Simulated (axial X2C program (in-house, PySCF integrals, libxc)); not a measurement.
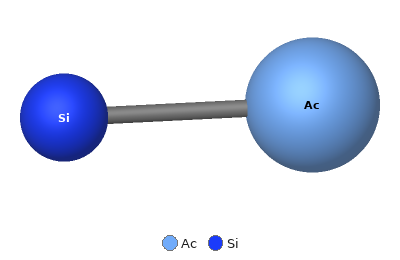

*The molecule at the reference distance of 2.899 Å.*

Relativistic diatomic calculation, with input and output: AcSi⁺

AcSi⁺, single determinant with Ω = 1. The distance is the PBE0 minimum at charge 1. Computed at this level: expectation values, HF and Kohn-Sham, two-component X2C with atomic mean-field Coulomb and Gaunt terms, Ac dyall-cv3z, Si dyall-v3z (cores contracted) (axial X2C program (in-house, PySCF integrals, libxc)).

## Results in brief

| quantity | value |
| --- | --- |
| outcome | converged; the levels of theory disagree widely |
| hardware | 1 thread of Arm Neoverse N1, 54 GiB of memory available, shared host |
| wall time | 19 s |
| peak memory | 0.49 GiB |

## Input
```
{"zs": [89, 14], "q": 1, "bas": ["dyall-cv3z", "dyall-v3z"], "r0": 3.02, "levels": ["PBE0", "HF", "r2SCAN", "TPSSh", "PBE"], "nst": 2}
```

The line is the task of a batch: nuclear charges, charge, bases, the levels to run, a first guess of the distance and further settings. This report covers the levels named above. The log is that of the reference distance, started from orbitals converged before.

The run was one of a batch that the task file lists, launched with:
```bash
python <driver script> task.json out
```

## Output
```
two-component X2C + atomic mean field  PBE0
basis functions 248  fitting functions 1240  grid points 5083
iter        total energy     max residual
   1     -26021.936475879     8.41e-05
   2     -26021.936475880     3.93e-06
converged
one-electron -35776.97800788  Coulomb 10032.37142694  exact exchange -117.55289179  xc functional -360.08138886  nuclear repulsion 227.44215412  atomic mean-field constant -27.13776841
```

## Expectation values by level of theory

```tsv
quantity	PBE0	HF	r2SCAN	TPSSh	PBE
effective field for an electron dipole moment (GV/cm)	67.0	114	68.2	13.2	25.6
field gradient at the first nucleus (a.u.)	−2.82	−4.24	−2.95	−2.97	−3.52
field gradient at the second nucleus (a.u.)	−0.385	−0.282	−0.222	−1.00	−0.806
A∥/gI, first nucleus (MHz)	−7700	−7690	−7550	179	−2880
A∥/gI, second nucleus (MHz)	−57.5	−30.6	−9.81	−66.8	−82.6
```

Each column comes from one determinant with 2 or more unpaired spinors, which can mix states, in a basis with contracted cores. The levels disagree widely: the effective field runs from 13.2 to 114 GV/cm, A∥/gI at the first nucleus runs from −7700 to 179 MHz, A∥/gI at the second nucleus runs from −82.6 to −9.81 MHz and the field gradient at the second nucleus runs from −1.00 to −0.222 a.u. They may not all have settled in the same state, and these values aren't reliable properties of the molecule.

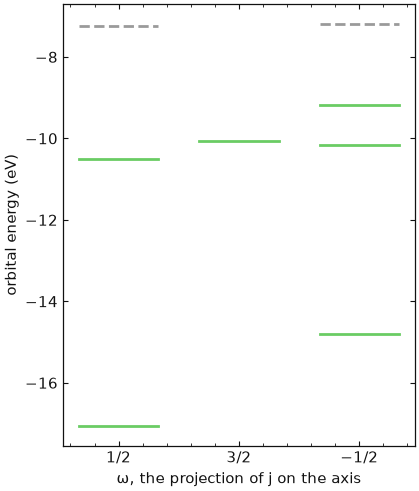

*Orbital energies (PBE0) near the frontier at 2.90 Å, filled (solid) and empty (dashed).*

The highest filled spinor (−1/2; 69 % Ac s, 18 % Si p) lies at −9.17 eV, the lowest empty one (1/2; 44 % Ac d, 37 % Ac s) at −7.24 eV.
